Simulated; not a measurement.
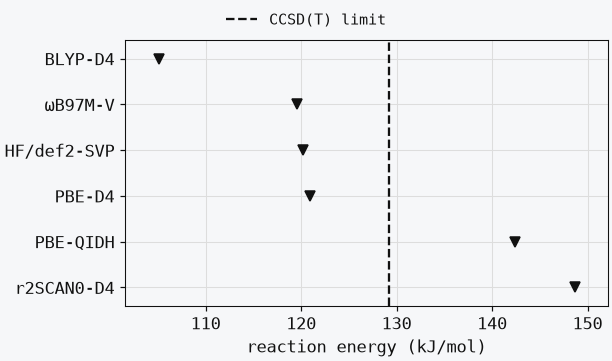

Electronic reaction energy of CH₅FO₂Si (OC[SiH](O)F) → CH₄O (CO) + SiHOF (O[Si]F) [singlet] (SMILES in brackets) at several levels (functionals in def2-TZVPP unless a basis is named), isolated molecules at PBE0-D4 triple-zeta geometries, minima by their frequencies, no zero-point or thermal terms. The line is frozen-core CCSD(T) at the basis limit (MP2 extrapolated from triple and quadruple zeta, plus CCSD(T) less MP2 in a smaller set). PBE-QIDH holds a correlation term that converges slowly with the basis, so part of the distance to the limit is basis error. No dispersion term is added to PBE-QIDH. The distance of HF/def2-SVP to the limit includes basis error. The limit lies 4.0 kJ/mol from CCSD(T)/def2-TZVPP, so the line itself is uncertain by a part of that.

### What do zero-point energy and temperature add?

Zero-point change −2.5 kJ/mol; at 298.15 K and 1 bar the CCSD(T) limit plus thermal terms gives an enthalpy of reaction of 129.7 and a free energy of 80.7 kJ/mol (harmonic PBE0-D4 modes, ideal gas).

### Give the values.

```csv
level,kJ/mol,less CCSD(T) limit
BLYP-D4,105.1,−24.2
ωB97M-V,119.6,−9.7
HF/def2-SVP,120.1,−9.1
PBE-D4,120.9,−8.3
PBE-QIDH,142.4,13.1
r2SCAN0-D4,148.6,19.4
CCSD(T) limit,129.2,0.0
```

Caveats: one conformer of each flexible molecule.
